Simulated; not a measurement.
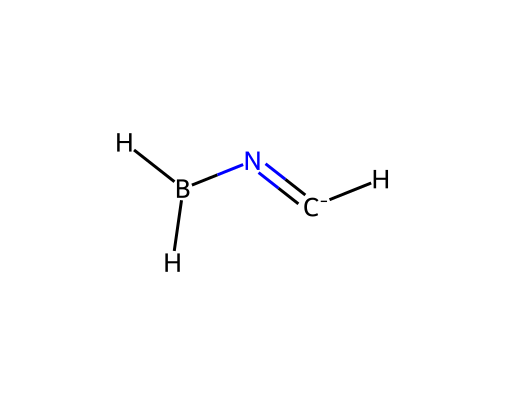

The drawing above gives the connectivity. Charge −1, singlet. The geometry was computed by an optimisation with PBE0-D4/def2-TZVPD. No frequency run is at hand to confirm it as a minimum.

Describe the 3D structure.

Formula CH3BN(-). SMILES: `[H]/[C-]=N/B`. It has no ring. Among its groups: B–H bond. This geometry has Cs symmetry. Coordination: 1 B trigonal planar; 1 N linear; 1 C bent.

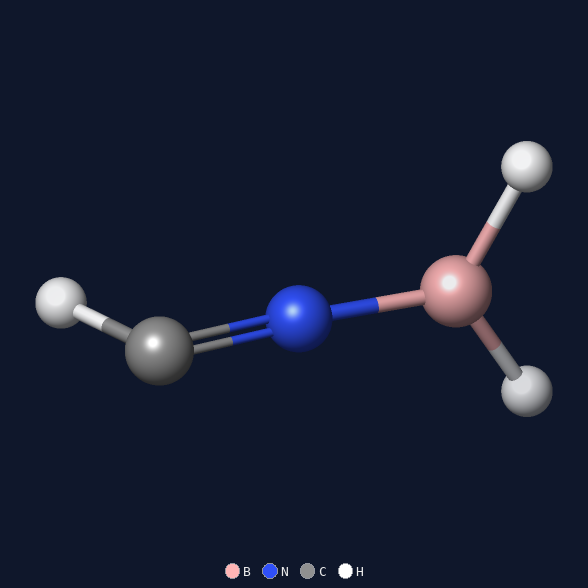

Run time: the PBE0-D4/def2-TZVPD relaxation behind this (6 atoms in its input) took 15 s (wall time) on 2 threads of Arm Neoverse V2. The host was shared with other jobs. The program was a development build.
